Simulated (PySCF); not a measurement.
# C₂H₆OSeSi (SMILES CC(=O)[SiH2][SeH]): what the fields show

```xyz
11

C    -1.6042    0.1618   -0.5845
C    -0.1383   -0.1300   -0.5297
O     0.4494   -0.7224   -1.4045
Si    0.8241    0.4940    1.0297
Se    2.9067   -0.2124    0.5637
H    -1.7487    1.2393   -0.5381
H    -2.0864   -0.2733    0.2882
H    -2.0529   -0.2338   -1.4933
H     0.7225    1.9494    1.1064
H     0.2604   -0.1353    2.2217
H     2.4728   -0.7798   -0.6856
```

Geometry: GFN2-xTB.

Computed with CAM-B3LYP/def2-SVPD, SCF density, gas phase (PySCF 2.14.0).

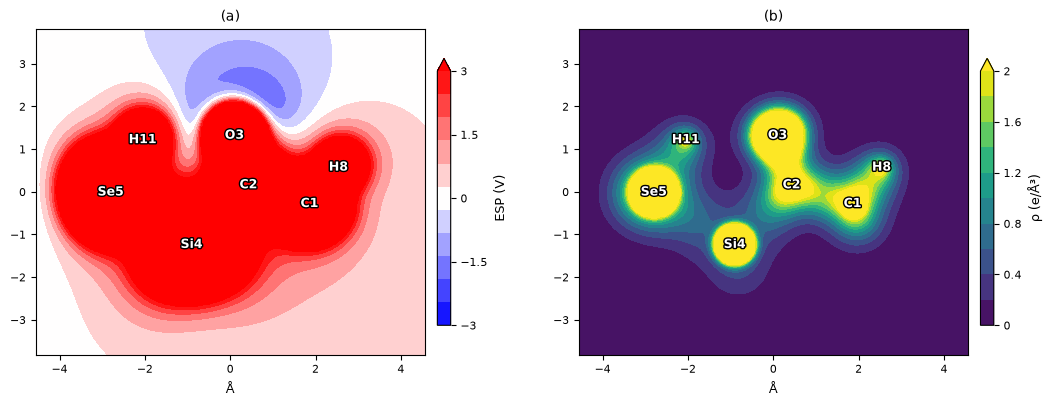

Figure 1. (a) molecular electrostatic potential; (b) electron density on the plane of atoms Si4, Se5 and H11.

Interpret the plot.

Answer. The section cuts through C, O, Si, Se and H sites.
C–O (1.21 Å): the density is about 3.3 e/Å³ at the midpoint.
C–C (1.50 Å): ρ at the midpoint is about 1.8 e/Å³.
C–Si (1.94 Å): ρ is about 0.92 e/Å³ halfway.
Si–Se (2.25 Å): ρ is about 0.76 e/Å³ halfway.
C–H (1.09 Å): the density is about 2 e/Å³ at the midpoint.
In this plane, outside the dense part of the molecule, the potential is most negative (−1.7 V) near O3.

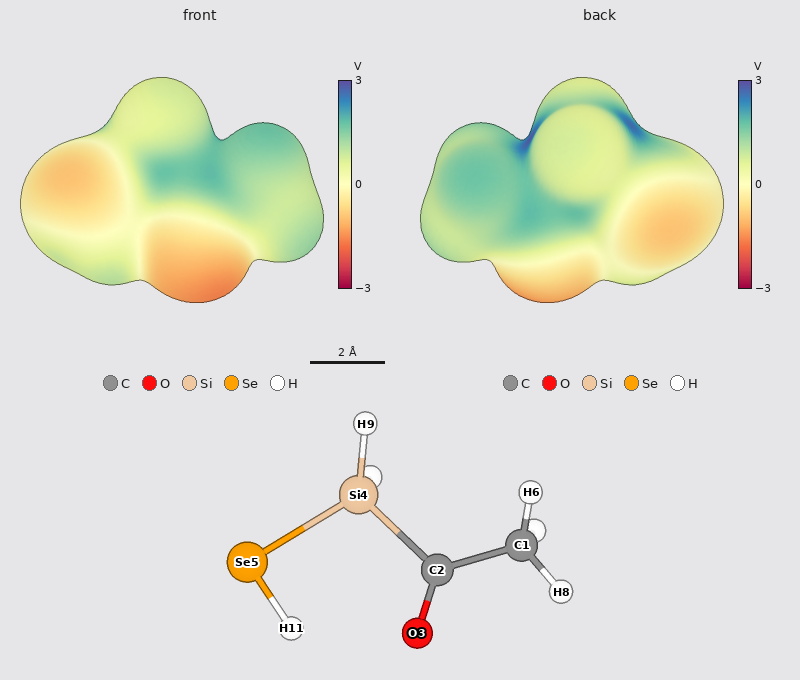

Figure 2. The molecular electrostatic potential painted on the density surface at 0.004 e/bohr³, seen from the front and from behind; red is negative and blue positive. The bare structure is drawn below in the same view.

Describe the electrostatic potential map.

Answer. The most negative region (about −1.5 V) lies over O3, the most positive (about +2.6 V) over Si4. O3 is a likely acceptor of a hydrogen bond.

How polar is the molecule by this calculation?

Answer. Its dipole moment is 3.31 D.

Cost: the TDDFT CAM-B3LYP/def2-SVPD run behind this (11 atoms in its input) needed 32 s on one thread of Arm Neoverse V2, with a peak memory of 0.74 GiB. The host was shared with other jobs, which can slow a run.
